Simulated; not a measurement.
# A Ti vacancy in perovskite BaTiO3, 39 atoms, charge −4

Aim: the barrier for an atom's jump, from a relaxed start and a climbing-image band; single points by other levels frame it (PBEsol and HSE06).

Program: unnamed code, PAW, plane waves. These are calculated values, not measurements.

**1. The starting cell**

39 atoms (8 Ba, 7 Ti, 24 O); a = 7.940 Å, b = 7.940 Å, c = 7.940 Å, α = 90.00°, β = 90.00°, γ = 90.00°. All atoms were shaken off their sites by about 0.02 Å along each axis; atoms next to an added one may be pushed further to make room. Defect site 1: (0.250, 0.250, 0.250).

Steps to follow: (2) PBEsol relaxation at the single k point (¼, ¼, ¼), on 1 × NVIDIA GB200 with 8 threads of Arm Neoverse-V2; (3) HSE06 single point at the single k point (¼, ¼, ¼), on 1 × NVIDIA GB200 with 8 threads of Arm Neoverse-V2; (4) PBEsol band at the single k point (¼, ¼, ¼), on 1 × NVIDIA GB200 with 8 threads of Arm Neoverse-V2.

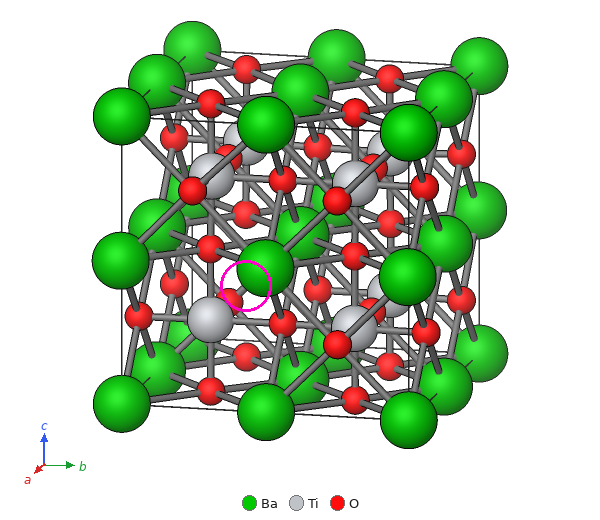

The starting cell, seen slightly off an axis (barium green, titanium light grey, oxygen red). Rings mark the defect. Atoms on faces are repeated.

**2. PBEsol relaxation in the fixed cell**

Contents of in.yaml:

```yaml
crystal:
  lattice:
    - [7.940420, 0.000000, 0.000000]
    - [0.000000, 7.940420, 0.000000]
    - [0.000000, 0.000000, 7.940420]
  atoms:
    - { symbol: Ba, position: [0.003261, 0.000800, 0.001840] }
    - { symbol: Ba, position: [0.998134, 0.995607, 0.498319] }
    - { symbol: Ba, position: [0.000675, 0.502953, 0.000822] }
    - { symbol: Ba, position: [0.001842, 0.500795, 0.501786] }
    - { symbol: Ba, position: [0.504025, 0.000833, 0.002976] }
    - { symbol: Ba, position: [0.499076, 0.000169, 0.498881] }
    - { symbol: Ba, position: [0.498558, 0.499041, 0.996595] }
    - { symbol: Ba, position: [0.502900, 0.500803, 0.501569] }
    - { symbol: Ti, position: [0.250350, 0.250121, 0.752084] }
    - { symbol: Ti, position: [0.250793, 0.751902, 0.251060] }
    - { symbol: Ti, position: [0.252750, 0.751682, 0.744397] }
    - { symbol: Ti, position: [0.747289, 0.247110, 0.249452] }
    - { symbol: Ti, position: [0.750483, 0.251850, 0.749891] }
    - { symbol: Ti, position: [0.750935, 0.749755, 0.248527] }
    - { symbol: Ti, position: [0.750604, 0.753027, 0.752373] }
    - { symbol: O, position: [0.247225, 0.249671, 0.003614] }
    - { symbol: O, position: [0.246890, 0.247106, 0.499769] }
    - { symbol: O, position: [0.253951, 0.749768, 0.000946] }
    - { symbol: O, position: [0.248261, 0.751885, 0.496714] }
    - { symbol: O, position: [0.750376, 0.248652, 0.001382] }
    - { symbol: O, position: [0.752804, 0.248304, 0.497586] }
    - { symbol: O, position: [0.747795, 0.751396, 0.997979] }
    - { symbol: O, position: [0.750464, 0.750567, 0.500652] }
    - { symbol: O, position: [0.005410, 0.254357, 0.252292] }
    - { symbol: O, position: [0.995344, 0.245666, 0.754865] }
    - { symbol: O, position: [0.001762, 0.752129, 0.249922] }
    - { symbol: O, position: [0.002204, 0.751263, 0.750161] }
    - { symbol: O, position: [0.496979, 0.249581, 0.251449] }
    - { symbol: O, position: [0.500283, 0.247447, 0.752622] }
    - { symbol: O, position: [0.502679, 0.748250, 0.247857] }
    - { symbol: O, position: [0.497679, 0.753069, 0.747551] }
    - { symbol: O, position: [0.253176, 0.999717, 0.244879] }
    - { symbol: O, position: [0.249181, 0.998981, 0.752113] }
    - { symbol: O, position: [0.251086, 0.499855, 0.251756] }
    - { symbol: O, position: [0.249527, 0.498901, 0.748009] }
    - { symbol: O, position: [0.752021, 0.999432, 0.248178] }
    - { symbol: O, position: [0.755345, 0.994952, 0.754008] }
    - { symbol: O, position: [0.750030, 0.501231, 0.250839] }
    - { symbol: O, position: [0.749797, 0.500320, 0.749774] }
  symmetry: { detect: false }
kpoints:
  mp_grid: { grid: [1, 1, 1], shift: [0.25, 0.25, 0.25] }
hamiltonian:
  xc: pbesol
total_charge: -4
scf:
  occupations: { method: fermi_dirac, width: 0.01 }
relax:
  f_tol: 0.03
  max_steps: 80
  escape_saddle: false
  adjacent_minimum: "off"
output:
  forces: true
  eigenvalues: true
  populations: true
  charged_corrections: { epsilon: 300 }
```

Command:

```
$ dft run in.yaml --threads 8 --pin off --max-ram 118750MiB --runs-dir r --events-out ev --progress --plain --backend cuda --devices 0, --max-vram 170GiB
```

The log of this run was not kept. Its report gave:

```
                           item             value
                    plane waves              9795
                       k points                 1
                          bands               195
                      electrons               312
SCF iterations of the last step                 7
               free energy (eV)       -77691.0647
        E at zero smearing (eV)       -77691.0647
              Fermi energy (eV)            11.561
           largest force (eV/Å)  0.027 on atom 15
             monopole term (eV)             0.137
```

Run time: 5.4 s. Hardware: 1 × NVIDIA GB200 with 8 threads of Arm Neoverse-V2, shared host; peak host memory 1.7 GiB.

Recorded steps of the relaxation:

```csv
accepted step,energy change (eV),largest force component (eV/Å),SCF cycles
1,0.000,3.849,7
2,-3.701,1.405,7
3,-3.921,0.271,6
4,-3.961,0.257,6
5,-3.979,0.205,6
6,-3.987,0.162,6
7,-3.995,0.189,6
8,-4.041,0.200,6
9,-4.055,0.022,7
```

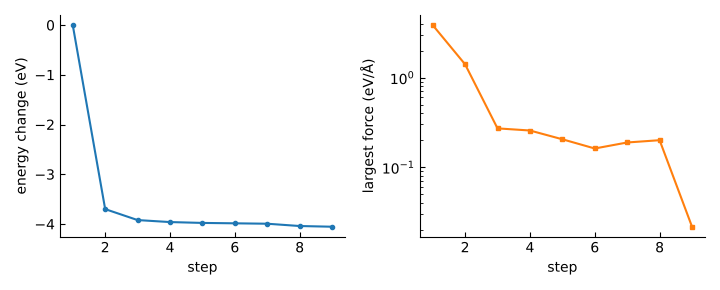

Energy and largest force component along the relaxation.

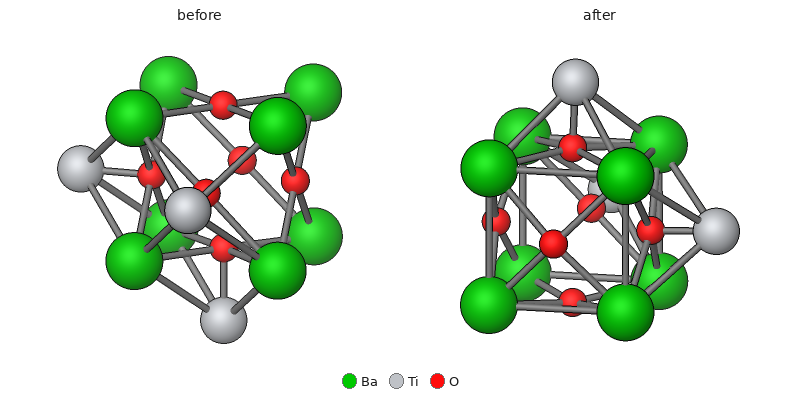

The atoms within about 4 Å of the defect, before and after.

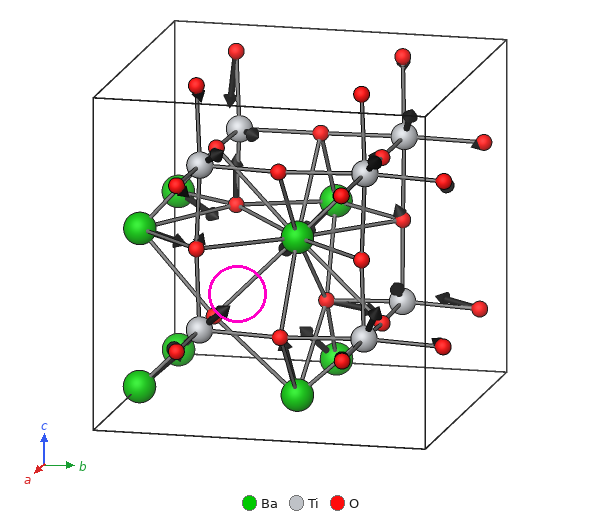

The relaxed cell; black arrows show the larger shifts of the atoms, drawn 8 times longer.

Distances from the vacant site:

```csv
atom,before (Å),after (Å),own shift (Å)
O34,1.984,2.127,0.155
O17,1.984,2.129,0.146
O28,1.961,2.131,0.178
O24,1.943,2.146,0.221
O16,1.957,2.150,0.196
O32,1.988,2.150,0.172
Ba1,3.411,3.227,0.184
Ba3,3.445,3.262,0.184
```

At the single k point (¼, ¼, ¼) the filled levels end at 10.384 eV and the empty ones begin at 12.738 eV, a spacing of 2.35 eV. This point lies off Γ, so the spacing can exceed the gap by much.

**3. Single point with HSE06**

Contents of in.yaml:

```yaml
crystal:
  lattice:
    - [7.940420, 0.000000, 0.000000]
    - [0.000000, 7.940420, 0.000000]
    - [0.000000, 0.000000, 7.940420]
  atoms:
    - { symbol: Ba, position: [0.015701, 0.015072, 0.015260] }
    - { symbol: Ba, position: [0.014851, 0.014261, 0.491061] }
    - { symbol: Ba, position: [0.014896, 0.490789, 0.014420] }
    - { symbol: Ba, position: [0.015873, 0.489662, 0.489810] }
    - { symbol: Ba, position: [0.491418, 0.014302, 0.014464] }
    - { symbol: Ba, position: [0.490287, 0.015233, 0.489859] }
    - { symbol: Ba, position: [0.490286, 0.489699, 0.015483] }
    - { symbol: Ba, position: [0.490653, 0.490048, 0.490134] }
    - { symbol: Ti, position: [0.259342, 0.258684, 0.749733] }
    - { symbol: Ti, position: [0.259275, 0.749577, 0.258813] }
    - { symbol: Ti, position: [0.262034, 0.755809, 0.755932] }
    - { symbol: Ti, position: [0.750149, 0.258590, 0.258827] }
    - { symbol: Ti, position: [0.756406, 0.261358, 0.755950] }
    - { symbol: Ti, position: [0.756383, 0.755756, 0.261382] }
    - { symbol: Ti, position: [0.760333, 0.759640, 0.759740] }
    - { symbol: O, position: [0.245998, 0.245485, 0.979361] }
    - { symbol: O, position: [0.246134, 0.245509, 0.518020] }
    - { symbol: O, position: [0.249576, 0.748190, 0.992797] }
    - { symbol: O, position: [0.249327, 0.748105, 0.501613] }
    - { symbol: O, position: [0.748768, 0.248949, 0.992825] }
    - { symbol: O, position: [0.748666, 0.248762, 0.501609] }
    - { symbol: O, position: [0.746775, 0.746263, 0.994544] }
    - { symbol: O, position: [0.746678, 0.746088, 0.496063] }
    - { symbol: O, position: [0.979809, 0.245609, 0.245725] }
    - { symbol: O, position: [0.993159, 0.248940, 0.748369] }
    - { symbol: O, position: [0.993250, 0.748276, 0.249087] }
    - { symbol: O, position: [0.994876, 0.746268, 0.746493] }
    - { symbol: O, position: [0.518364, 0.245700, 0.245834] }
    - { symbol: O, position: [0.502008, 0.248776, 0.748256] }
    - { symbol: O, position: [0.502040, 0.748105, 0.249000] }
    - { symbol: O, position: [0.496428, 0.746037, 0.746181] }
    - { symbol: O, position: [0.246172, 0.979234, 0.245665] }
    - { symbol: O, position: [0.249551, 0.992610, 0.748405] }
    - { symbol: O, position: [0.246202, 0.517819, 0.245809] }
    - { symbol: O, position: [0.249373, 0.501403, 0.748253] }
    - { symbol: O, position: [0.748799, 0.992705, 0.249092] }
    - { symbol: O, position: [0.746775, 0.994307, 0.746434] }
    - { symbol: O, position: [0.748729, 0.501450, 0.248988] }
    - { symbol: O, position: [0.746602, 0.495877, 0.746199] }
  symmetry: { detect: false }
kpoints:
  mp_grid: { grid: [1, 1, 1], shift: [0.25, 0.25, 0.25] }
hamiltonian:
  xc: hse06
total_charge: -4
scf:
  occupations: { method: fermi_dirac, width: 0.01 }
output:
  forces: true
  eigenvalues: true
  populations: true
  charged_corrections: { epsilon: 300 }
  eigenstates: { kpoints: [[0.25, 0.25, 0.25]], e_range: [-6.0, 6.0], localisation: true }
```

Command:

```
$ dft run in.yaml --threads 8 --pin off --max-ram 118750MiB --runs-dir r --events-out ev --progress --plain --backend cuda --devices 0, --max-vram 170GiB
```

Standard output:

```text
Pseudopotentials: kind: paw
Functional definition: HSE06
  parameter a = 0.25
  parameter omega = 0.11/bohr
  exchange = pbe_x - a*pbe_x_sr(omega) + a*exact_x_sr(omega)
  correlation = pbe_c
Crystal: 39 atoms, lattice volume = 500.646 Å³
Basis set: ecut = 420 eV, 9795 PW (Γ), exchange–correlation on 108×108×108 points (8 copies of the dense FFT grid, shifted against one another)
Bands: 195, of which v1, the nominal top of the filled ones, is band 156 counted from 1 (155 counted from 0)
Symmetry: 1 space group operations
k-points: 1
Non-local potential: Ba, projectors of the file, l = 0: 3, l = 1: 2, l = 2: 2, l = 3: 2
Non-local potential: Ti, projectors of the file, l = 0: 3, l = 1: 2, l = 2: 3, l = 3: 1
Non-local potential: O, projectors of the file, l = 0: 2, l = 1: 2, l = 2: 1
PAW form: soft (Blöchl's): semilocal exchange-correlation on the pseudo side does not see the compensation charge
PAW frozen core: Ba, regenerated for the run's functional, and the local potential with it (the file was generated under x = pbe(κ = 0.804, μ = 0.2195149727645171), c = pbe(β = 0.06672455060314922))
PAW frozen core: Ti, regenerated for the run's functional, and the local potential with it (the file was generated under x = pbe(κ = 0.804, μ = 0.2195149727645171), c = pbe(β = 0.06672455060314922))
PAW frozen core: O, regenerated for the run's functional, and the local potential with it (the file was generated under x = pbe(κ = 0.804, μ = 0.2195149727645171), c = pbe(β = 0.06672455060314922))
PAW one-centre angular grid: Ba, 194 points (default); XC on 64 Gauss nodes
PAW one-centre angular grid: Ti, 590 points (default); XC on 64 Gauss nodes
PAW one-centre angular grid: O, 110 points (default); XC on 96 Gauss nodes
Initial density: superposition of atomic densities (neutral atoms scaled as one to the charged cell's electrons: chi_scale 0, normalization atom), corrected by the library's trained network
Initial wavefunctions: pseudopotential atomic-orbital guess
Functional: x = pbe(κ = 0.804, μ = 0.2195149727645171), c = pbe(β = 0.06672455060314922), warm-up for x = pbe(κ = 0.804, μ = 0.2195149727645171) + 0.25 (exact − pbe) at short range (hse, ω = 0.20786987370883472 Å⁻¹), c = pbe(β = 0.06672455060314922); HSE06 as pw.x's `hse` composes it (authors' and Libxc's form: `xc: wpbeh`)
SCF iter   1: F=—  HF=-78723.314591 eV  |F-HF|=—  |Δ(HF+E_count)|=         —  Δρ=2.88e-2  dr2=7.03e0  ethr=1.77e-3  ⟨swp⟩=20.0  Hψ=1037  notcnv=3
preconditioner: auto → none  [insulator: Δε(μ)=3.495 eV  Ē_g=13.024 eV  σ=0.010 eV  W_gap=1.00  n_scr=146 (ndim 8)  ℏωp=26.6 eV  f_vac=0.004  D(μ)=0.00/eV (n_scr^D=0)]
SCF iter   2: F=—  HF=-78721.710519 eV  |F-HF|=—  |Δ(HF+E_count)|=    1.60e0  Δρ=1.04e-2  dr2=6.02e-1  ethr=1.77e-3  ⟨swp⟩=9.0  Hψ=533  notcnv=0  defer=5
iter 3 solved again at ethr=1.78e-5 eV; its pass at ethr=1.93e-4 eV (dr2=5.54e-2 eV) is discarded
[... 3 lines left out ...]
SCF 1 stopped early in 5 iterations: F = -78721.604737 eV  dr2 = 1.55e-4
Initial density: handed on by an earlier stage of this run
Initial wavefunctions: those handed on with the density
Functional: x = pbe(κ = 0.804, μ = 0.2195149727645171) + 0.25 (exact − pbe) at short range (hse, ω = 0.20786987370883472 Å⁻¹), c = pbe(β = 0.06672455060314922); HSE06 as pw.x's `hse` composes it (authors' and Libxc's form: `xc: wpbeh`)
[... 1 line left out ...]
Frozen-core exchange: fock
[... 10 lines left out ...]
SCF 2 stopped early in 9 iterations: F = -78753.595239 eV  dr2 = 4.43e-5
  Residual-converged pass: ⟨swp⟩=4.0  Hψ=656  notcnv=0  max |occ|·‖R‖ = 4.4e-6 eV (tolerance 6.7e-6 eV)  dr2=4.25e-5  dr2_onsite=1.38e-6  max |Δocc| = 0.0e0
hybrid outer 1: dexx = +2.147e-1 eV, tail = 5.03e-4 eV
[... 5 lines left out ...]
SCF iter   5: F=—  HF=-78753.589654 eV  |F-HF|=—  |Δ(HF+E_count)|=   3.19e-7  Δρ=7.37e-6  dr2=2.69e-7  ethr=2.11e-10  ⟨swp⟩=7.0  Hψ=512  notcnv=0
SCF iter   6: F=—  HF=-78753.589654 eV  |F-HF|=—  |Δ(HF+E_count)|=   4.73e-8  Δρ=1.93e-6  dr2=1.57e-8  ethr=7.84e-11  ⟨swp⟩=5.0  Hψ=379  notcnv=0
SCF iter   7: F=-78753.589654 eV  HF=-78753.589654 eV  |F-HF|=3.25e-8  |Δ(HF+E_count)|=   5.25e-8  Δρ=2.42e-6  dr2=3.47e-8  ethr=7.09e-12 (applied; sched 2.45e-12)  ⟨swp⟩=8.0  Hψ=619  notcnv=0
SCF 3 converged in 7 iterations: F = -78753.589654 eV  dr2 = 3.47e-8
  Residual-converged pass: ⟨swp⟩=3.0  Hψ=368  notcnv=0  max |occ|·‖R‖ = 1.6e-6 eV (tolerance 2.0e-6 eV)  dr2=3.47e-8  dr2_onsite=1.82e-9  max |Δocc| = 0.0e0
[... from here the SCF cycle lines were not kept, up to the last twenty ...]
hybrid outer 2: dexx = +8.736e-6 eV, tail = 1.33e-7 eV, Δε = 5.43e-3 eV (about 1.21e-4 eV left of the loop's levels), ΔF = 2.13e-2 eV/Å (tail 2.34e-3)
[... 4 lines left out ...]
SCF 4 converged in 3 iterations: F = -78753.589655 eV  dr2 = 1.15e-9
  Residual-converged pass: ⟨swp⟩=3.0  Hψ=484  notcnv=0  max |occ|·‖R‖ = 1.0e-6 eV (tolerance 1.4e-6 eV)  dr2=1.22e-9  dr2_onsite=6.94e-11  max |Δocc| = 0.0e0
hybrid outer 3: dexx = +4.794e-9 eV, tail = 2.46e-9 eV, Δε = 5.70e-5 eV (about 9.65e-6 eV left of the loop's levels), ΔF = 1.76e-4 eV/Å (tail 3.04e-4)
NSCF: frozen V_eff on 1 k-points
hybrid SCF converged: 3 outer / 19 inner (+5 warm-up), last move |dexx| = 4.79e-9 eV, tail = 2.46e-9 eV
Stability not checked: this state was not tested for a lower state beside it, because the functional holds exact exchange (a hybrid, or Hartree-Fock), whose exchange loop this test does not read (fock_operator; see scf.lower_state_search)
Free energy (F): -78753.589655 eV
Harris-Foulkes:  -78753.589655 eV  (|F-HF|=1.75e-10)
Internal energy: -78753.589655 eV  (E = F + TS)
E sigma→0 (E₀):  -78753.589655 eV
Fermi energy:    11.410725 eV
--- Per-component energies (eV) ---
  E_band       = -1563.003971
  E_kinetic    = 7612.777911
  E_local      = -16618.068028  (includes V_loc(G=0)·N_el)
  E_nonlocal   = 1590.286040
  E_hartree    = 6536.986593
  E_xc         = -3121.042024
  E_vxc        = -3441.652148  (∫ρ·V_xc dr)
  E_exx        = -908.274591  (= α·E_x^exact, valence–valence)
  E_paw        = -52806.852773  (= ΣΔE_a)
  E_vpaw       = -1963.830546  (= ΣTr[D̂ρ^β])
  E_aug_tail   = 0.058607  (compensation charges beyond the density's cutoff)
  E_ewald      = -21036.432167
  E_core_change = -3.029221  (= ΣΔE_core)
  E_smearing   = -0.000000  (= −TS)
  E_closure    = -0.000003  (closes the sum)
  E_deformation_potential = -85.714574  (in the stress; not in F)
  Σ components = -78753.589655   (vs F -78753.589655, Δ=0.00e0)
--- Forces (eV/Å), atoms counted from 1 ---
  atom   1  Ba    -0.00895374    -0.00687195    -0.00735647
  atom   2  Ba     0.01268590     0.01228518    -0.03699683
  atom   3  Ba     0.01205085    -0.03144502     0.01399918
  atom   4  Ba    -0.00000985    -0.01981507    -0.01910727
  atom   5  Ba    -0.03221919     0.01237529     0.01150850
  atom   6  Ba    -0.01892537     0.00185493    -0.01994217
  atom   7  Ba    -0.01920638    -0.02060173    -0.00266292
  atom   8  Ba    -0.02139336    -0.02268041    -0.01769292
  atom   9  Ti    -0.07276938    -0.07019330     0.03863213
  atom  10  Ti    -0.07579088     0.04382798    -0.07028203
  atom  11  Ti     0.04493046     0.04313129     0.04726014
  atom  12  Ti     0.04335917    -0.07047015    -0.07035457
  atom  13  Ti     0.04488966     0.04540182     0.04526510
  atom  14  Ti     0.05043665     0.04805481     0.05516615
  atom  15  Ti     0.03581713     0.04509806     0.04565738
  atom  16  O      0.07163875     0.06927777    -0.47447036
  atom  17  O      0.05912618     0.06075701     0.46357803
  atom  18  O      0.04356266     0.02050559    -0.20798573
  atom  19  O      0.03369971     0.01995828     0.01374971
  atom  20  O      0.02157193     0.04418519    -0.21177333
  atom  21  O      0.01977370     0.03288303     0.01578807
  atom  22  O      0.05265244     0.04974038    -0.15617956
  atom  23  O      0.04650079     0.04585160    -0.13523215
  atom  24  O     -0.47706477     0.06538454     0.06759475
  atom  25  O     -0.21006943     0.04342514     0.02183978
  atom  26  O     -0.21428825     0.01947885     0.04265144
  atom  27  O     -0.15377280     0.05057641     0.04962835
  atom  28  O      0.46697923     0.05777786     0.05658445
  atom  29  O      0.01454036     0.03336658     0.02151092
  atom  30  O      0.01543954     0.01937614     0.03195200
  atom  31  O     -0.12771708     0.04605740     0.04641481
  atom  32  O      0.06696525    -0.47932826     0.06974887
  atom  33  O      0.04324768    -0.21064519     0.02073951
  atom  34  O      0.05918312     0.46648124     0.05737720
  atom  35  O      0.03289077     0.01701747     0.01946737
  atom  36  O      0.02057416    -0.21580021     0.04389506
  atom  37  O      0.05402466    -0.15556401     0.05106883
  atom  38  O      0.01802610     0.01845468     0.03141986
  atom  39  O      0.04767641    -0.12909697     0.04760473
  max |Σ_I F_I| component: 7.22e-5 eV/Å
--- Charged-cell corrections in eV (Makov–Payne, q = -4.000 e, ε = 300.000) ---
  F (periodic)     = -78753.589655  (uncorrected; the corrections below are reported, never added to it)
  E_corr1          = +0.137209  (monopole, q²α_M/2εL)
  F Makov-Payne    = -78753.452446  (F + E_corr1; no measured alignment; for a localised charge, not one spread in a band: unchecked)
--- Band table (eV) ---
[... 1 line left out ...]
--- Löwdin populations: 39 sites ---
  site symbol       q [e]
     0     Ba      8.2360
     1     Ba      8.2374
     2     Ba      8.2374
     3     Ba      8.2368
     4     Ba      8.2374
     5     Ba      8.2368
     6     Ba      8.2368
     7     Ba      8.2353
     8     Ti     10.7541
     9     Ti     10.7538
    10     Ti     10.7030
    11     Ti     10.7537
    12     Ti     10.7028
    13     Ti     10.7024
    14     Ti     10.6790
    15      O      7.0427
    16      O      7.0641
    17      O      6.9862
    18      O      7.0000
    19      O      6.9861
    20      O      6.9999
    21      O      6.9494
    22      O      6.9404
    23      O      7.0425
    24      O      6.9858
    25      O      6.9859
    26      O      6.9484
    27      O      7.0645
    28      O      6.9997
    29      O      6.9999
    30      O      6.9394
    31      O      7.0425
    32      O      6.9859
    33      O      7.0643
    34      O      7.0000
    35      O      6.9861
    36      O      6.9489
    37      O      7.0001
    38      O      6.9398
  spilling = 0.010111 (of n_electrons = 312.000000)
```

It took 7.3 s on 1 × NVIDIA GB200 with 8 threads of Arm Neoverse-V2, shared host; peak host memory 2.4 GiB.

At the single k point (¼, ¼, ¼) the filled levels end at 9.422 eV and the empty ones begin at 13.399 eV, a spacing of 3.98 eV. This point lies off Γ, so the spacing can exceed the gap by much.

Frontier states and how far they spread:

```
level (eV)  spin  filling  atoms sharing it  main element  its share  largest atom
     -0.47  both     2.00              17.9             O       0.95             –
     -0.40  both     2.00              15.5             O       0.93    O28 (0.12)
     -0.40  both     2.00              15.4             O       0.93    O17 (0.13)
      0.00  both     2.00               6.8             O       0.93    O16 (0.22)
      0.00  both     2.00               6.8             O       0.93    O24 (0.24)
      3.98  both     0.00               8.9            Ti       0.73   Ti14 (0.20)
      3.98  both     0.00               9.3            Ti       0.73   Ti15 (0.19)
      4.00  both     0.00               9.9            Ti       0.74   Ti15 (0.19)
```

The largest force by HSE06 is 0.49 eV/Å, on O32: the geometry is not this level's minimum.

(Part 1 of 2 ends here.)
